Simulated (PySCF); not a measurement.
# C4H4F3NOSi: a tour of settings

Which settings matter for C4H4F3NOSi (`N#C[C@]1(OC(F)(F)F)C[SiH2]1`)?

Programs: PySCF 2.14.0, with density-fitted response routines of our own. Each step states its level of theory. These are calculated values for one molecule, in the gas phase or a continuum, unless marked as measured. Atoms are numbered from 0 throughout.

## (1) Starting geometry

14 atoms, charge 0, multiplicity 1; geometry from: GFN2-xTB.

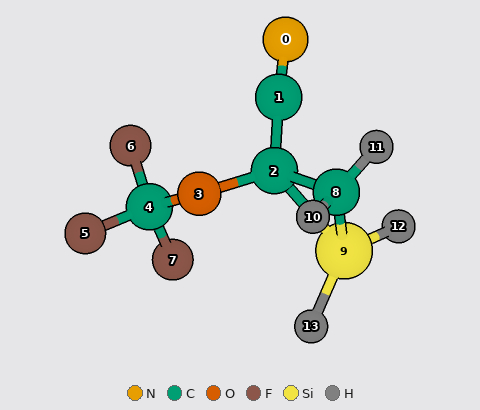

The starting geometry (nitrogen amber, carbon teal, oxygen orange, fluorine brown, silicon yellow, hydrogen grey), atoms numbered.

## (2) Shielding tensors: KT2/pcSseg-1

Job settings and geometry (Å):

```
{"job": {"kind": "nmr", "xc": "KT2", "basis": "pcSseg-1", "pop": true, "scf": {"guess": "huckel"}}, "charge": 0, "multiplicity": 1}
N     -0.218553     2.638905     1.113755
C     -0.248089     1.645200     0.541541
C     -0.322992     0.378371    -0.077696
O      0.731108     0.088911    -1.019638
C      1.927198    -0.076563    -0.509992
F      2.771103    -0.443670    -1.468263
F      2.449456     1.009590     0.077639
F      1.983141    -1.043412     0.440290
C     -1.697589    -0.076677    -0.596993
Si    -1.117815    -1.125766     0.850063
H     -1.655518    -0.462755    -1.606746
H     -2.483629     0.658492    -0.482060
H     -1.615034    -0.791160     2.168194
H     -0.503464    -2.399939     0.547740
```

Method: GIAO KT2/pcSseg-1 NMR shielding, non-relativistic, gas phase.

Started as:

```
$ OMP_NUM_THREADS=1 python probes_run.py task.json out
```

This one command runs all jobs of the session in turn.

Standard output:

```text
final grid: 135264 points
cycle   1  E = -863.4224111486  dE =  1.722e+01  |g| = 9.412e+00  |ddm| = 1.302e+01
cycle   2  E = -814.5666890068  dE =  4.886e+01  |g| = 1.265e+01  |ddm| = 3.283e+01
cycle   3  E = -851.2105077627  dE = -3.664e+01  |g| = 7.663e+00  |ddm| = 4.179e+01
cycle   4  E = -844.8481592509  dE =  6.362e+00  |g| = 9.443e+00  |ddm| = 3.550e+01
cycle   5  E = -881.6414229893  dE = -3.679e+01  |g| = 3.631e+00  |ddm| = 1.830e+01
cycle   6  E = -871.9257568198  dE =  9.716e+00  |g| = 6.094e+00  |ddm| = 7.428e+00
cycle   7  E = -884.3523266409  dE = -1.243e+01  |g| = 1.310e+00  |ddm| = 6.935e+00
cycle   8  E = -884.6418297059  dE = -2.895e-01  |g| = 9.030e-01  |ddm| = 1.727e+00
cycle   9  E = -884.6964941946  dE = -5.466e-02  |g| = 7.015e-01  |ddm| = 1.202e+00
cycle  10  E = -884.7936389516  dE = -9.714e-02  |g| = 2.394e-01  |ddm| = 5.008e-01
cycle  11  E = -884.8031621270  dE = -9.523e-03  |g| = 1.549e-01  |ddm| = 2.970e-01
cycle  12  E = -884.8081488228  dE = -4.987e-03  |g| = 4.922e-02  |ddm| = 1.509e-01
cycle  13  E = -884.8085760927  dE = -4.273e-04  |g| = 1.642e-02  |ddm| = 5.356e-02
cycle  14  E = -884.8086174079  dE = -4.132e-05  |g| = 4.723e-03  |ddm| = 1.546e-02
cycle  15  E = -884.8086213993  dE = -3.991e-06  |g| = 2.158e-03  |ddm| = 5.714e-03
cycle  16  E = -884.8086222964  dE = -8.971e-07  |g| = 3.323e-04  |ddm| = 2.004e-03
cycle  17  E = -884.8086223214  dE = -2.503e-08  |g| = 8.596e-05  |ddm| = 5.224e-04
cycle  18  E = -884.8086223203  dE =  1.158e-09  |g| = 1.232e-04  |ddm| = 2.130e-04
cycle  19  E = -884.8086223235  dE = -3.251e-09  |g| = 1.218e-05  |ddm| = 1.091e-04
cycle  20  E = -884.8086223235  dE = -3.274e-11  |g| = 3.750e-06  |ddm| = 1.398e-05
converged SCF energy = -884.8086223235

GIAO shielding tensors (ppm)
atom      isotropic    diamagn.    paramagn.     s11        s22        s33       span
  0 N      -34.658     341.838    -376.496   -197.197   -139.953    233.176    430.373
  1 C       72.418     259.704    -187.286    -41.359    -31.249    289.861    331.220
  2 C      132.846     253.247    -120.401     79.170    107.966    211.401    132.231
  3 O      199.819     399.609    -199.790    158.926    194.705    245.825     86.898
  4 C       54.389     240.215    -185.826     47.505     51.114     64.548     17.043
  5 F      228.267     469.854    -241.587    156.259    186.930    341.612    185.353
  6 F      227.128     473.250    -246.122    145.072    199.852    336.459    191.387
  7 F      233.629     476.688    -243.059    140.506    215.821    344.560    204.054
  8 C      171.083     253.266     -82.183    137.669    185.310    190.271     52.602
  9 Si     476.998     883.445    -406.448    377.212    400.841    652.940    275.727
 10 H       29.933      29.982      -0.049     25.228     27.169     37.402     12.173
 11 H       29.944      29.523       0.420     25.135     26.485     38.211     13.075
 12 H       28.278      29.424      -1.146     23.608     25.556     35.669     12.062
 13 H       28.123      29.874      -1.752     23.469     26.531     34.368     10.899
```

It took 60 s on 1 thread of Arm Neoverse V1, shared host; peak memory 0.77 GiB.

Shifts follow as δ = σ(reference) − σ, with reference shieldings (ppm) from runs at the same level and on the same kind of geometry: 1H TMS 31.62, 13C TMS 185.6, 29Si TMS 357.4, 19F CFCl3 131.4, 15N NH3 266.5, 17O H2O 332.3. The references are single molecules in the gas phase, so shifts against H2O, NH3, PH3, H3PO4 or CFCl3 are not on the usual liquid scales and can be off by tens of ppm. Atoms listed in one row are averaged.

```csv
atoms,environment,σ (ppm),δ (ppm)
C4,CF3 carbon,54.4,131.2
C1,nitrile carbon,72.4,113.2
C2,three-membered-ring carbon,132.8,52.8
C8,three-membered-ring carbon,171.1,14.5
H13,"hydrogen on a silicon bonded to 2 C, in a 3-membered ring",28.12,3.50
H12,"hydrogen on a silicon bonded to 2 C, in a 3-membered ring",28.28,3.35
H10,hydrogen on a three-membered-ring carbon,29.93,1.69
H11,hydrogen on a three-membered-ring carbon,29.94,1.68
N0,nitrile nitrogen,-34.7,301.2
O3,ether oxygen,199.8,132.5
"F5, F6, F7",fluorine of an OCF3 group,229.7,-98.3
Si9,"silicon bonded to 2 C, 2 H, in a 3-membered ring",477.0,-119.6
```

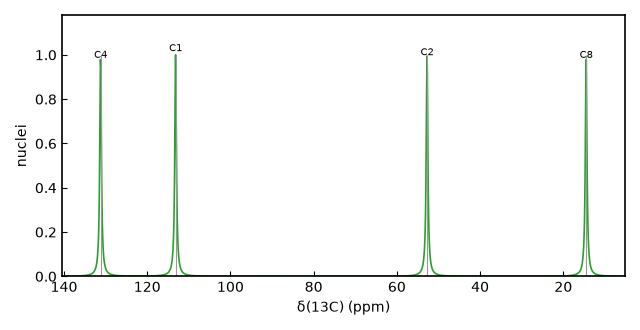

13C lines at the computed shifts, without couplings. Lines are broadened to a width of 0.47 ppm (Lorentzian).

The run also stored atomic charges by several schemes (e):

```csv
atoms,Mulliken,IAO,Hirshfeld,ESP fit
N0,-0.21,-0.22,-0.20,-0.43
C1,0.18,0.11,0.04,0.41
C2,-0.29,-0.05,0.01,-0.07
O3,-0.38,-0.33,-0.11,-0.17
C4,0.85,0.93,0.29,0.42
"F5, F6, F7",-0.23,-0.28,-0.09,-0.14
C8,-0.29,-0.50,-0.14,-0.50
Si9,0.50,0.64,0.33,0.26
```

Hirshfeld charges:

N0 -0.20; C1 0.04; C2 0.01; O3 -0.11; C4 0.29; F5 -0.08; F6 -0.09; F7 -0.10; C8 -0.14; Si9 0.33; H10 0.06; H11 0.06; H12 -0.04; H13 -0.04

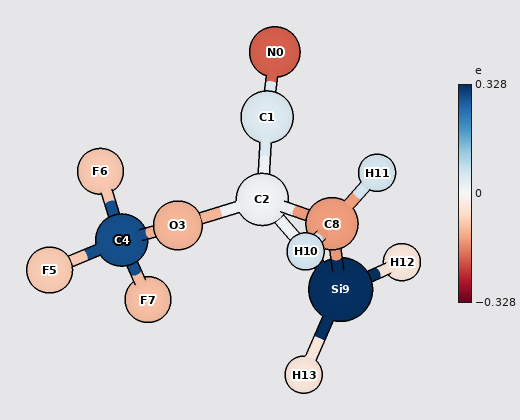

Hirshfeld charges, as colours on the atoms.

Mayer bond orders: N0–C1 2.98, C1–C2 0.99, C2–O3 0.85, O3–C4 1.13, C4–F5 1.10, C4–F6 1.07, C4–F7 1.01, C2–C8 0.90, C8–Si9 0.95, Si9–C2 0.79.

Ring of atoms C2, C8, Si9: NICS(0) -24.3, NICS(1) -7.7, NICS(1)zz -14.5 ppm (means of both faces). The ring holds saturated atoms, so no π current runs round it: these values come from its σ bonds, any local π bonds and neighbouring rings, and say nothing of aromaticity.

The two faces differ (NICS(1)zz -11.7 and -17.4 ppm, in the same order).

In rings of three or four atoms NICS is ruled by the nearby σ bonds, so it says little on aromaticity.

## (3) Shielding tensors: WP04/ANO-RCC-VDZP

Settings changed since step 2:

```diff
@@ -1,2 +1,2 @@
-{"job": {"kind": "nmr", "xc": "KT2", "basis": "pcSseg-1", "pop": true, "scf": {"guess": "huckel"}}, "charge": 0, "multiplicity": 1}
+{"job": {"kind": "nmr", "xc": "WP04", "basis": "ANO-RCC-VDZP", "pop": false}, "charge": 0, "multiplicity": 1}
 N     -0.218553     2.638905     1.113755
```

Method: GIAO WP04/ANO-RCC-VDZP NMR shielding, non-relativistic, gas phase.

Standard output:

```text
coarse grid: 13856 points
cycle   1  E = -887.8721119698  dE =  1.893e+00  |g| = 1.516e+00  |ddm| = 5.478e+00
cycle   2  E = -886.9194734074  dE =  9.526e-01  |g| = 2.708e+00  |ddm| = 2.989e+00
cycle   3  E = -888.2333234285  dE = -1.314e+00  |g| = 5.440e-01  |ddm| = 2.173e+00
cycle   4  E = -888.2949826375  dE = -6.166e-02  |g| = 1.597e-01  |ddm| = 5.590e-01
cycle   5  E = -888.3002257418  dE = -5.243e-03  |g| = 3.755e-02  |ddm| = 1.544e-01
cycle   6  E = -888.3005460194  dE = -3.203e-04  |g| = 7.418e-03  |ddm| = 4.119e-02
cycle   7  E = -888.3005566874  dE = -1.067e-05  |g| = 3.203e-03  |ddm| = 8.466e-03
cycle   8  E = -888.3005585118  dE = -1.824e-06  |g| = 6.030e-04  |ddm| = 2.356e-03
final grid: 135264 points
cycle   9  E = -888.3057186073  dE = -5.373e-05  |g| = 7.669e-03  |ddm| = 4.196e-02
cycle  10  E = -888.3056988600  dE =  1.975e-05  |g| = 1.224e-02  |ddm| = 1.648e-02
cycle  11  E = -888.3057305448  dE = -3.168e-05  |g| = 2.288e-03  |ddm| = 1.103e-02
cycle  12  E = -888.3057315402  dE = -9.954e-07  |g| = 8.778e-04  |ddm| = 2.429e-03
cycle  13  E = -888.3057317048  dE = -1.646e-07  |g| = 1.478e-04  |ddm| = 7.717e-04
cycle  14  E = -888.3057317088  dE = -4.023e-09  |g| = 5.933e-05  |ddm| = 1.403e-04
cycle  15  E = -888.3057317094  dE = -5.552e-10  |g| = 1.723e-05  |ddm| = 5.130e-05
converged SCF energy = -888.3057317094

GIAO shielding tensors (ppm)
atom      isotropic    diamagn.    paramagn.     s11        s22        s33       span
  0 N      -31.141     337.748    -368.889   -199.998   -136.415    242.992    442.989
  1 C       71.589     265.459    -193.870    -43.564    -33.828    292.158    335.722
  2 C      124.720     254.059    -129.339     65.879    101.507    206.773    140.894
  3 O      212.193     401.220    -189.027    172.242    206.230    258.107     85.865
  4 C       47.970     245.525    -197.555     39.871     43.933     60.107     20.237
  5 F      255.050     468.476    -213.426    182.998    212.779    369.373    186.375
  6 F      249.593     473.915    -224.322    168.328    222.460    357.992    189.664
  7 F      255.841     478.333    -222.492    167.140    232.804    367.579    200.439
  8 C      165.791     243.591     -77.800    135.871    176.638    184.864     48.993
  9 Si     506.196     888.660    -382.464    411.591    445.933    661.064    249.473
 10 H       30.321      31.128      -0.807     25.810     27.867     37.287     11.478
 11 H       30.291      30.025       0.266     25.476     27.578     37.820     12.344
 12 H       28.929      31.818      -2.889     24.412     26.623     35.753     11.341
 13 H       28.794      32.733      -3.939     24.362     27.457     34.563     10.201
```

It took 45 s on 1 thread of Arm Neoverse V1, shared host; peak memory 0.86 GiB.

Key values: δ C4 131.8, C1 108.2, C2 55.1, C8 14.0, H13 3.28, H12 3.15 ppm.

## (4) TDDFT and polarisability: wB97X-D/6-31G

Settings changed since step 3:

```diff
@@ -1,2 +1,2 @@
-{"job": {"kind": "nmr", "xc": "WP04", "basis": "ANO-RCC-VDZP", "pop": false}, "charge": 0, "multiplicity": 1}
+{"job": {"kind": "uv", "xc": "wB97X-D", "basis": "6-31G", "nstates": 6, "ntriplets": 5, "tda": false}, "charge": 0, "multiplicity": 1}
 N     -0.218553     2.638905     1.113755
```

With the program's defaults for keys left out, this is: TDDFT wB97X-D/6-31G, vertical, gas phase, core orbitals frozen in the response.

Standard output:

```text
coarse grid: 13856 points
cycle   1  E = -873.0668793421  dE =  2.315e+00  |g| = 1.171e+00  |ddm| = 4.005e+00
cycle   2  E = -872.9510805796  dE =  1.158e-01  |g| = 1.511e+00  |ddm| = 2.440e+00
cycle   3  E = -873.3808544889  dE = -4.298e-01  |g| = 2.126e-01  |ddm| = 1.418e+00
cycle   4  E = -873.3896893337  dE = -8.835e-03  |g| = 7.374e-02  |ddm| = 2.154e-01
cycle   5  E = -873.3908327316  dE = -1.143e-03  |g| = 1.050e-02  |ddm| = 9.113e-02
cycle   6  E = -873.3908632516  dE = -3.052e-05  |g| = 2.856e-03  |ddm| = 1.832e-02
cycle   7  E = -873.3908652602  dE = -2.009e-06  |g| = 1.453e-03  |ddm| = 5.734e-03
final grid: 135264 points
cycle   8  E = -873.3416042745  dE = -1.073e-04  |g| = 1.283e-02  |ddm| = 4.355e-02
cycle   9  E = -873.3416037108  dE =  5.637e-07  |g| = 1.366e-02  |ddm| = 1.952e-02
cycle  10  E = -873.3416335156  dE = -2.980e-05  |g| = 9.331e-04  |ddm| = 9.024e-03
cycle  11  E = -873.3416336344  dE = -1.188e-07  |g| = 6.905e-04  |ddm| = 1.741e-03
cycle  12  E = -873.3416337329  dE = -9.848e-08  |g| = 2.330e-04  |ddm| = 6.842e-04
cycle  13  E = -873.3416337444  dE = -1.156e-08  |g| = 5.400e-05  |ddm| = 2.679e-04
cycle  14  E = -873.3416337452  dE = -7.117e-10  |g| = 1.544e-05  |ddm| = 7.193e-05
converged SCF energy = -873.3416337452

Static polarisability (au): isotropic 65.451, principal 54.191 63.905 78.256

Singlet excitations
state   eV       nm        f      main configurations
  1   6.1599    201.3   0.01615   H->L+1 0.78, H->L 0.12
  2   6.6854    185.5   0.28129   H->L 0.82, H->L+1 0.12
  3   7.3700    168.2   0.01449   H-1->L 0.65, H-1->L+1 0.19
  4   7.6285    162.5   0.01229   H->L+2 0.85
  5   7.7565    159.8   0.01167   H-1->L+1 0.47, H-1->L 0.16, H->L+3 0.11
  6   8.1110    152.9   0.02247   H->L+3 0.65, H-1->L 0.09, H-1->L+1 0.09

Triplet excitations (Tamm-Dancoff, eV): 5.0889 5.7291 6.2866 6.6080 7.0802
```

It took 18 s on 1 thread of Arm Neoverse V1, shared host.

Frontier orbitals and where they lie:

| orbital | eV | atoms |
| --- | --- | --- |
| HOMO−3 | -12.51 | N0 73 %, C1 17 %, C8 4 % |
| HOMO−2 | -12.12 | N0 46 %, C1 32 %, O3 17 % |
| HOMO−1 | -11.22 | C8 37 %, N0 20 %, Si9 15 % |
| HOMO | -9.77 | Si9 28 %, C2 28 %, N0 15 % |
| LUMO | 0.85 | Si9 58 %, C2 15 %, C8 11 % |
| LUMO+1 | 1.52 | N0 29 %, C1 20 %, C2 18 % |
| LUMO+2 | 2.46 | Si9 46 %, C8 22 %, N0 13 % |

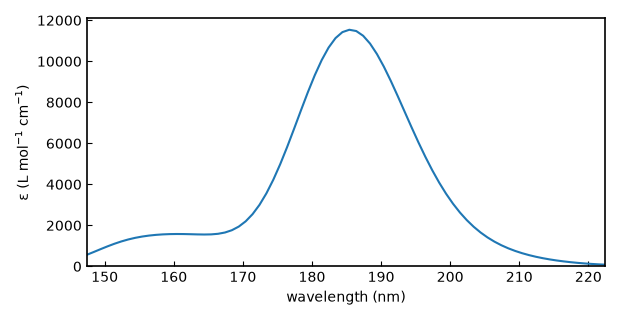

Absorption spectrum: each of the 6 states is a Gaussian band of 0.4 eV half-width at 1/e. Beyond the last state computed it falls off for lack of states.

Further results of this job:

```csv
property,computed
dipole moment (D),5.17
polarisability (Å³),9.70
HOMO–LUMO gap (eV),10.62
−ε(HOMO) (eV),9.77
```

## (5) Excited states and response: PBE0/def2-SVP in chloroform

Settings changed since step 4:

```diff
@@ -1,2 +1,2 @@
-{"job": {"kind": "uv", "xc": "wB97X-D", "basis": "6-31G", "nstates": 6, "ntriplets": 5, "tda": false}, "charge": 0, "multiplicity": 1}
+{"job": {"kind": "uv", "xc": "PBE0", "basis": "def2-SVP", "solvent": "chloroform", "nstates": 1, "ntriplets": 2, "tda": false}, "charge": 0, "multiplicity": 1}
 N     -0.218553     2.638905     1.113755
```

Method: TDDFT PBE0/def2-SVP, vertical, IEF-PCM chloroform (non-equilibrium linear response), core orbitals frozen in the response.

Standard output:

```text
coarse grid: 13856 points
cycle   1  E = -872.1830134372  dE =  1.773e+00  |g| = 1.085e+00  |ddm| = 4.315e+00
cycle   2  E = -871.8952065753  dE =  2.878e-01  |g| = 1.669e+00  |ddm| = 2.235e+00
cycle   3  E = -872.3850323840  dE = -4.898e-01  |g| = 2.722e-01  |ddm| = 1.518e+00
cycle   4  E = -872.4003870758  dE = -1.535e-02  |g| = 7.600e-02  |ddm| = 2.616e-01
cycle   5  E = -872.4015867681  dE = -1.200e-03  |g| = 1.227e-02  |ddm| = 6.850e-02
cycle   6  E = -872.4016205343  dE = -3.377e-05  |g| = 3.579e-03  |ddm| = 1.767e-02
cycle   7  E = -872.4016227828  dE = -2.248e-06  |g| = 1.150e-03  |ddm| = 4.559e-03
final grid: 135264 points
cycle   8  E = -872.5186817103  dE = -2.937e-05  |g| = 8.751e-03  |ddm| = 3.024e-02
cycle   9  E = -872.5186691031  dE =  1.261e-05  |g| = 1.187e-02  |ddm| = 1.873e-02
cycle  10  E = -872.5186977145  dE = -2.861e-05  |g| = 6.543e-04  |ddm| = 1.048e-02
cycle  11  E = -872.5186977688  dE = -5.428e-08  |g| = 4.142e-04  |ddm| = 9.423e-04
cycle  12  E = -872.5186978022  dE = -3.335e-08  |g| = 1.259e-04  |ddm| = 3.631e-04
cycle  13  E = -872.5186978054  dE = -3.231e-09  |g| = 3.983e-05  |ddm| = 1.384e-04
cycle  14  E = -872.5186978057  dE = -2.881e-10  |g| = 7.203e-06  |ddm| = 3.934e-05
converged SCF energy = -872.5186978057

Static polarisability (au): isotropic 83.506, principal 70.722 79.495 100.300

Singlet excitations
state   eV       nm        f      main configurations
  1   5.6476    219.5   0.02116   H->L+1 0.57, H->L 0.38

Triplet excitations (Tamm-Dancoff, eV): 4.7671 5.2226
```

Wall time 23 s (1 thread of Arm Neoverse V1, shared host); peak memory 0.8 GiB.

This run: HOMO -7.64 eV, LUMO -0.62 eV; lowest singlet 5.65 eV.

[end of part 1 of 2]
